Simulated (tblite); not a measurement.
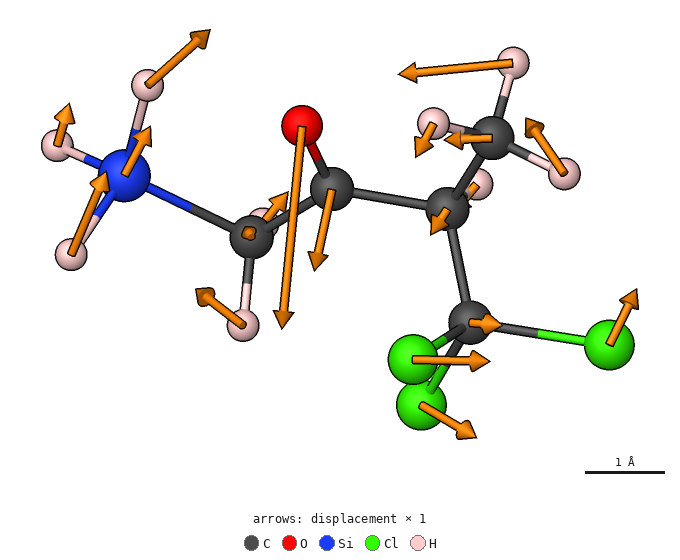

A relaxation of C5H9Cl3OSi. The starting structure is drawn; orange arrows show the displacements, at their true length. The two geometries are superimposed by the best rigid fit.

Style: ball-and-stick. Shown at a tilt.

Method: GFN2-xTB geometry optimisation, gas phase (tblite). 

Describe the change and its energy.

The O atom moves most after the best rigid fit: 2.61 Å. By element the largest moves are O 2.61 Å, H 1.48 Å, C 1.08 Å, Cl 1.06 Å, Si 0.73 Å. Some distances before and after: O–Si 2.591 → 3.273 Å, C–C 1.488 → 1.541 Å, C–H 1.133 → 1.089 Å, C–Si 1.885 → 1.924 Å. Bond angles that change, for instance: C–C–C 126.5° → 115.5°, C–C–H 114.3° → 108.2°, C–Si–H 112.2° → 106.4°. Among other motions, groups turn about C–C by about 85°, C–C by about 70°, C–Si by about 55°. The energy falls by 1.000 eV in 199 geometry steps.

Cost: the GFN2-xTB geometry optimisation behind this (19 atoms in its input) took 11 s of wall time on one thread of Intel Xeon at 2.5 GHz, with a peak memory of 0.18 GiB. The host was shared with other jobs, which can slow a run.
